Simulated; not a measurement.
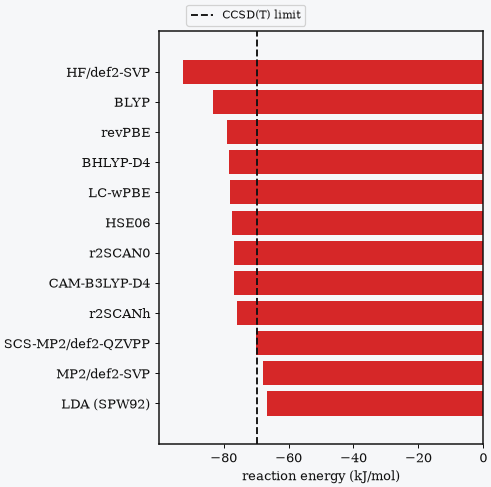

Electronic reaction energy of C₂H₉AsSi (CC[AsH][SiH3]) + H₂ ([H][H]) → CH₇AsSi (C[AsH][SiH3]) + CH₄ (C) (SMILES in brackets) at several levels (functionals in def2-TZVPP unless a basis is named), isolated molecules at PBE0-D4 triple-zeta geometries, minima by their frequencies, no zero-point or thermal terms. The line is frozen-core CCSD(T) at the basis limit (MP2 extrapolated from triple and quadruple zeta, plus CCSD(T) less MP2 in a smaller set). No dispersion term is added to BLYP, revPBE, LC-wPBE, HSE06, r2SCAN0 and r2SCANh. The distance of HF/def2-SVP, SCS-MP2/def2-QZVPP and MP2/def2-SVP to the limit includes basis error.

Question: What range do the values span, the line included?

Answer: From −92.5 kJ/mol (HF/def2-SVP) to −66.7 kJ/mol (LDA (SPW92)).

Question: What do zero-point energy and temperature add?

Answer: Zero-point change 15.5 kJ/mol; at 298.15 K and 1 bar the CCSD(T) limit plus thermal terms gives an enthalpy of reaction of −56.2 and a free energy of −63.0 kJ/mol (harmonic PBE0-D4 modes, ideal gas).

Note: no scalar relativity up to krypton; outer-core shells are correlated without core-valence functions, which makes the correlated values less sure; one conformer of each flexible molecule.
